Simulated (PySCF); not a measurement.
## NMR shielding calculation, with input and output: C4H11NSi

- system: C4H11NSi
- method: GIAO PBE/pcSseg-1 NMR shielding, non-relativistic, gas phase (PySCF 2.14.0)

The geometry comes from this level: PBE0-D3(BJ)/def2-SVP. Figures and captions count atoms from 1; the log counts them from 0 in places.

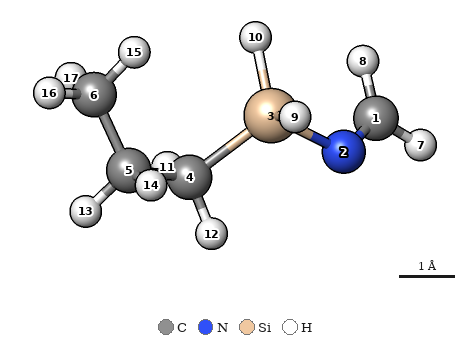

Figure 1. The structure as given in the input (ball-and-stick view, seen at a tilt; atoms are numbered from 1 in the order of the input). Bond lengths as drawn: C–C 1.52 to 1.53 Å, C–H 1.10 to 1.11 Å, C–N 1.26 Å, C–Si 1.88 Å, H–Si 1.49 to 1.50 Å and N–Si 1.76 Å.

## Key numbers

| quantity | value |
| --- | --- |
| outcome | converged |
| total energy | −502.805370 hartree |
| HOMO | −5.58 eV |
| LUMO | −1.88 eV |
| dipole moment | 1.14 D |
| isotropic shielding, C | 6.9 to 163.1 ppm |
| isotropic shielding, N | −160.8 ppm |
| isotropic shielding, Si | 346.5 ppm |
| isotropic shielding, H | 22.4 to 30.4 ppm |
| hardware | 1 CPU thread, shared host |
| wall time | 39 s |
| peak memory | 1.1 GiB |

## Input
```
{"job": {"kind": "nmr", "xc": "PBE", "basis": "pcSseg-1", "pop": false}, "charge": 0, "multiplicity": 1}
C      3.569150    -0.251176     0.292177
N      2.539272    -0.572463     0.945252
Si     1.003358     0.287686     0.890681
C     -0.300829    -0.923657     0.279914
C     -1.753691    -0.534229     0.558531
C     -2.180425     0.773743    -0.092013
H      4.494861    -0.853757     0.366247
H      3.636841     0.628416    -0.386683
H      0.687374     0.721693     2.285759
H      1.106528     1.509244     0.017843
H     -0.142668    -1.078596    -0.802642
H     -0.060655    -1.887687     0.760392
H     -2.418046    -1.344702     0.212664
H     -1.909426    -0.467782     1.649447
H     -1.594727     1.629057     0.283779
H     -3.240869     0.993376     0.103961
H     -2.042357     0.740277    -1.184987
```

The first line tells a small driver script what to run in PySCF; the rest is the geometry in Å.

## The program's output
```
coarse grid: 13856 points
cycle   1  E = -502.6416638818  dE =  2.103e-01  |g| = 6.656e-01  |ddm| = 3.549e+00
cycle   2  E = -502.3051667658  dE =  3.365e-01  |g| = 1.314e+00  |ddm| = 2.062e+00
cycle   3  E = -502.7354652587  dE = -4.303e-01  |g| = 3.111e-01  |ddm| = 1.570e+00
cycle   4  E = -502.7578603676  dE = -2.240e-02  |g| = 5.484e-02  |ddm| = 2.339e-01
cycle   5  E = -502.7585432080  dE = -6.828e-04  |g| = 1.946e-02  |ddm| = 7.051e-02
cycle   6  E = -502.7586254805  dE = -8.227e-05  |g| = 7.956e-03  |ddm| = 2.609e-02
cycle   7  E = -502.7586423120  dE = -1.683e-05  |g| = 9.337e-04  |ddm| = 8.581e-03
cycle   8  E = -502.7586425376  dE = -2.255e-07  |g| = 2.712e-04  |ddm| = 1.165e-03
final grid: 126848 points
cycle   9  E = -502.8053215242  dE = -1.728e-05  |g| = 1.373e-02  |ddm| = 3.026e-02
cycle  10  E = -502.8052314564  dE =  9.007e-05  |g| = 2.324e-02  |ddm| = 3.328e-02
cycle  11  E = -502.8053650881  dE = -1.336e-04  |g| = 4.532e-03  |ddm| = 2.262e-02
cycle  12  E = -502.8053697563  dE = -4.668e-06  |g| = 6.976e-04  |ddm| = 3.190e-03
cycle  13  E = -502.8053698597  dE = -1.034e-07  |g| = 1.966e-04  |ddm| = 7.782e-04
cycle  14  E = -502.8053698696  dE = -9.947e-09  |g| = 3.822e-05  |ddm| = 2.295e-04
cycle  15  E = -502.8053698700  dE = -3.653e-10  |g| = 1.054e-05  |ddm| = 5.542e-05
```

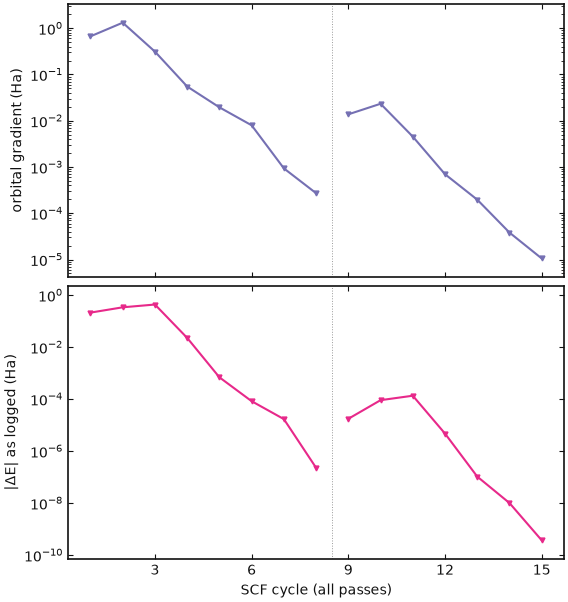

Figure 2. Convergence of the self-consistent field: orbital gradient and size of the energy change against the SCF cycle. The dotted line marks the change from a coarse to the final integration grid. The first 8 cycles use a coarse grid, the final grid takes over at cycle 9, and the field converges after 15 cycles in all.

```
converged SCF energy = -502.8053698700

GIAO shielding tensors (ppm)
atom      isotropic    diamagn.    paramagn.     s11        s22        s33       span
  0 C        6.855     252.679    -245.824    -83.677     -5.655    109.898    193.575
  1 N     -160.830     331.825    -492.656   -566.818   -192.740    277.067    843.885
  2 Si     346.523     883.401    -536.878    297.572    338.148    403.850    106.278
  3 C      163.098     253.921     -90.823    148.574    154.200    186.522     37.948
  4 C      156.243     245.511     -89.267    149.651    155.568    163.512     13.860
  5 C      161.497     248.063     -86.566    150.759    155.693    178.039     27.280
  6 H       22.635      26.129      -3.494     21.495     22.841     23.570      2.075
  7 H       22.389      30.350      -7.961     20.619     22.001     24.548      3.930
  8 H       26.114      30.196      -4.082     23.624     24.948     29.770      6.147
  9 H       26.292      31.638      -5.347     23.289     25.760     29.826      6.537
 10 H       30.440      33.644      -3.204     26.766     29.213     35.342      8.576
 11 H       29.772      31.709      -1.937     25.263     27.838     36.216     10.953
 12 H       29.374      29.259       0.115     24.103     28.303     35.716     11.614
 13 H       29.536      30.203      -0.667     25.344     28.588     34.676      9.332
 14 H       30.309      31.190      -0.881     26.039     29.799     35.089      9.050
 15 H       30.015      27.731       2.284     25.877     27.336     36.832     10.955
 16 H       30.368      30.803      -0.435     27.028     28.384     35.694      8.666
```

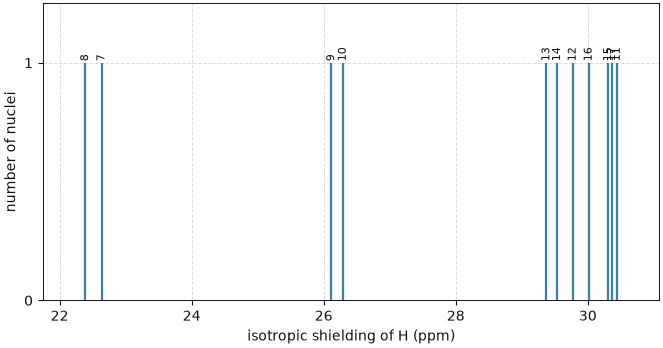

Figure 3. Isotropic shieldings of the hydrogen nuclei in this fixed geometry, labelled by atom number; shielding grows to the right, so chemical shift grows to the left. The least shielded is H8 (22.4 ppm), the most shielded H11 (30.4 ppm).
